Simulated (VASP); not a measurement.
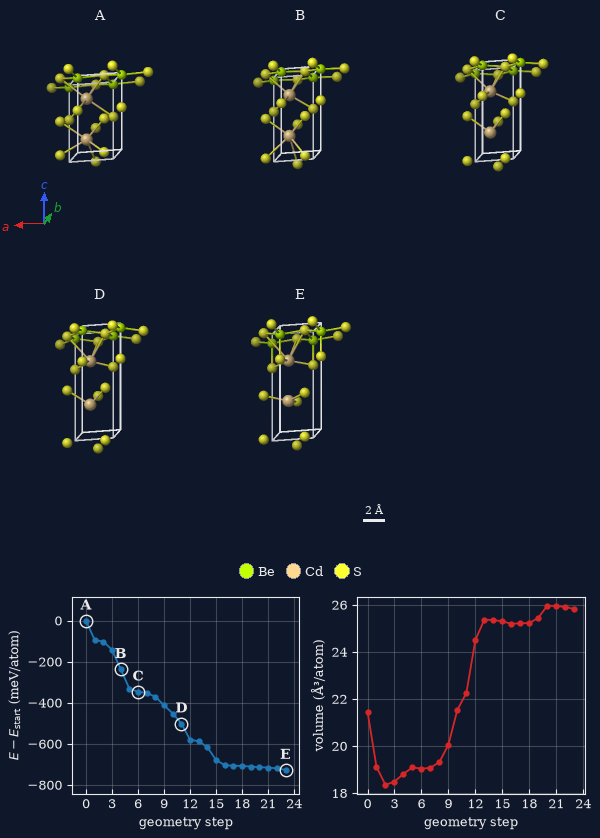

Frames of a relaxation of crystalline BeCd2S3 (a generated structure, set up in P3m1), marked on the history of the run. A ball-and-stick model of the cell of the calculation, seen from a free direction.

The run lets cell and atoms move.

Method: Kohn-Sham DFT of a periodic cell, PBE, VASP PAW PBE potentials, recommended in VASP.

The input:
```
SYSTEM = BeCd2S3
  PREC = Normal
  ENCUT = 520
  EDIFF = 1E-4
  ISMEAR = 0
  SIGMA = 0.15
  LREAL = .FALSE.
  LASPH = .TRUE.
  NELM = 60
  ALGO = Fast
  ISIF = 3
  LWAVE = .FALSE.
  LCHARG = .FALSE.
  GGA = PE
  IBRION = 2
  NSW = 24
  EDIFFG = -0.08
```

Run as
```bash
cat potpaw_PBE.64/Be/POTCAR potpaw_PBE.64/Cd/POTCAR potpaw_PBE.64/S/POTCAR > POTCAR
mpirun -np 1 vasp_std > vasp.out
```

Q: Describe the path.

A: The relaxation stopped without meeting its thresholds, so the last structure isn't shown to be converged. The atom that moves furthest relative to the cell is an S atom (1.41 Å along +c). By element the largest moves are S 1.41 Å, Cd 1.03 Å, Be 0.54 Å. The volume changes by +20.3 %, with a = b 4.457 → 4.156 Å (−6.7 %), c 7.488 → 10.360 Å (+38.3 %). Some distances before and after: Cd–S 3.047 → 4.531 Å, S–S 2.659 → 3.968 Å, Be–S 3.156 → 2.412 Å, Cd–S 3.060 → 2.425 Å. New near contacts form, among them: Be–S (3.16 → 2.41 Å). Among the angles between lasting bonds that change: S–Cd–S 93.5° → 117.9°, Cd–S–Cd 93.5° → 117.9°, S–Cd–S 93.7° → 117.0°. The space group stays P3m1 (No. 156). The energy falls by 727 meV per atom in 23 geometry steps. Largest force component: 0.94 eV/Å at the start, 0.64 eV/Å at the end. The pressure goes from −5.84 to −1.99 GPa. The volume changes by over a tenth within one run on a fixed set of plane waves, so the end point should be relaxed again from the new cell. From step 0 to 4: an S atom moves most (0.38 Å), volume −12.3 %, energy −236 meV per atom. From step 4 to 6: an S atom moves most (0.30 Å), volume +1.2 %, energy −109 meV per atom. From step 6 to 11: an S atom moves most (0.41 Å), volume +16.9 %, energy −155 meV per atom. From step 11 to 23: an S atom moves most (0.51 Å), volume +16.0 %, energy −226 meV per atom.

Cost: the PBE cell relaxation behind this (6 atoms in its input) lasted 3.1 min of wall time on one MPI rank of Intel Xeon Platinum 8488C (Sapphire Rapids). The host was shared, so the time is rough.
